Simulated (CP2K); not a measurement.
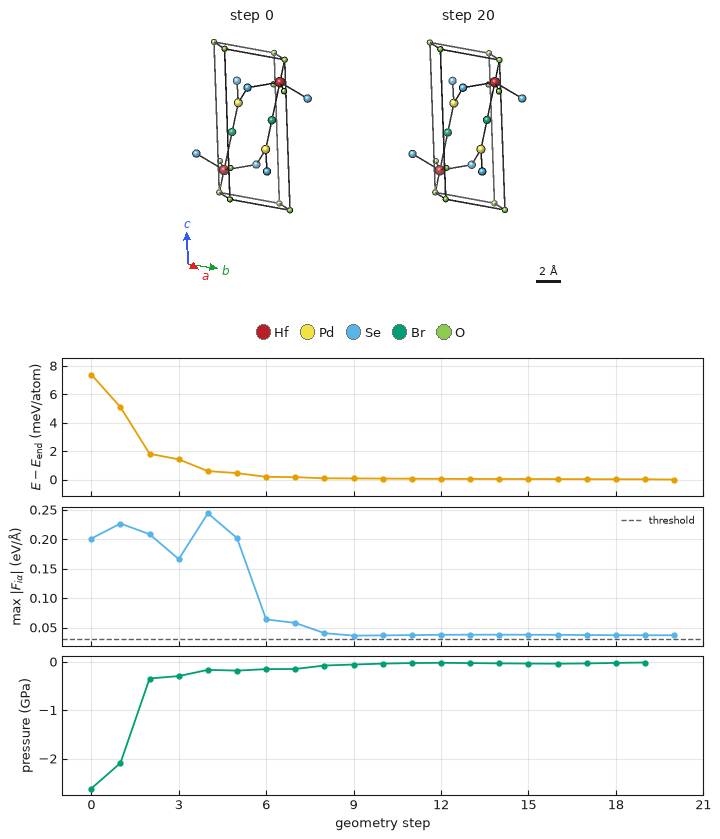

First and last geometry of a relaxation of solid Hf2Pd2Se2Br2O3 (a generated structure, set up in Immm), with the history of the run. A ball-and-stick model of the cell of the calculation, seen slightly off an axis.

The run lets cell and atoms move.

Level of theory: Kohn-Sham DFT of a periodic cell, PBE with D3(BJ), GTH-PBE with UZH-DZVP basis (CP2K). Set-up: k-point mesh 6 × 6 × 6; occupations fermi-dirac; smearing width 0.05 eV; target pressure 0 GPa; optimiser BFGS; no spin polarisation.

### Read the history and describe the run.

It converged. The largest moves relative to the cell, 0.032 Å, are those of Br atoms. Largest moves by element: Br 0.032 Å, Pd 0.018 Å, Se 0.017 Å, Hf 0.014 Å, O 0.002 Å. The volume changes by −3.3 %, with a 3.785 → 3.732 Å (−1.4 %), b 5.344 → 5.262 Å (−1.5 %), c 12.713 → 12.668 Å (−0.4 %). Near-neighbour distances that change, for instance: Hf–Se 2.836 → 2.792 Å, Br–Hf 3.301 → 3.270 Å, Hf–O 1.942 → 1.921 Å, Hf–O 1.953 → 1.933 Å. Within 0.06 Å the space group is Immm at the start and Immm at the end; at a tighter tolerance small leftover displacements or strains of the cell lower it. After 20 geometry steps the energy has fallen by 7.4 meV per atom. The largest force component goes from 0.2 to 0.037 eV/Å.

Timing: the PBE+D3(BJ) cell relaxation behind this (11 atoms in its input) needed 21 min (wall time) on 6 MPI ranks of Intel Xeon Platinum 8259CL (Skylake/Cascade Lake). Command: `OMP_NUM_THREADS=1 mpirun -n 6 cp2k.psmp -i hf2pd2se2br2o3_vcrelax.inp -o hf2pd2se2br2o3_vcrelax.out`. The host was shared, so the time is rough.
